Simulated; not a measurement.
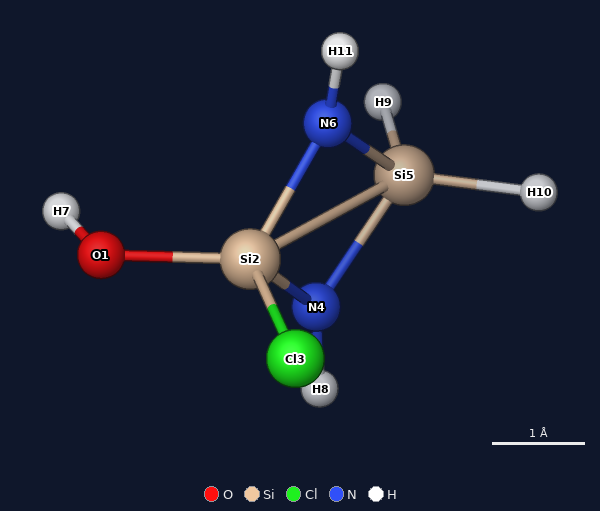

*The structure (ball-and-stick view, seen at a tilt; atoms are numbered from 1 in the order of the input).*

## Si2N2H5ClO: single-point calculation

Si2N2H5ClO, set up with RKS wB97X-V/6-31G.

The geometry comes from this level: PBE0-D4/def2-TZVP.

**Input**
```yaml
crystal:
  periodic: [false, false, false]
  atoms:
    - {symbol: O, position_ang: [-0.251583, 1.693520, 1.654919]}
    - {symbol: Si, position_ang: [-0.071203, 0.215128, 0.994220]}
    - {symbol: Cl, position_ang: [-0.033674, -0.992244, 2.642713]}
    - {symbol: N, position_ang: [-1.155098, -0.257460, -0.248439]}
    - {symbol: Si, position_ang: [0.130405, -0.628475, -1.351343]}
    - {symbol: N, position_ang: [1.201858, -0.022275, -0.130448]}
    - {symbol: H, position_ang: [-0.293764, 2.419371, 1.028404]}
    - {symbol: H, position_ang: [-2.132982, -0.473564, -0.244498]}
    - {symbol: H, position_ang: [0.117187, 0.144787, -2.621626]}
    - {symbol: H, position_ang: [0.290547, -2.066844, -1.692880]}
    - {symbol: H, position_ang: [2.198309, -0.031952, -0.031012]}
basis:
  gaussian: {orbitals: 6-31G, fitting: {mean_field: cc-pVTZ-jkfit}}
hamiltonian: {xc: {name: wB97X-V}}
accuracy: high
kpoints: {mp_grid: {grid: [2, 2, 2]}}
```

Run on 4 threads of Intel Xeon @ 2.30GHz, 23 GiB of memory available, shared host.

Launch command:
```bash
dft run in.yaml --threads 4 --pin off --events-out ev --progress --plain --max-ram 10444MiB
```

**Log**
```
Error: invalid value for `basis.gaussian`: such a run doesn't read kpoints; remove what it names
```

**What the run reported**

- outcome: refused by the program

A setting was made wrong on purpose: key. The program refused the input: “invalid value for `basis.gaussian`: such a run doesn't read kpoints; remove what it names”

Run time: the run behind this (11 atoms in its input) lasted 0.05 s of wall time on 4 threads of Intel Xeon 6985P-C. The machine was shared with other jobs. The program was a development build.
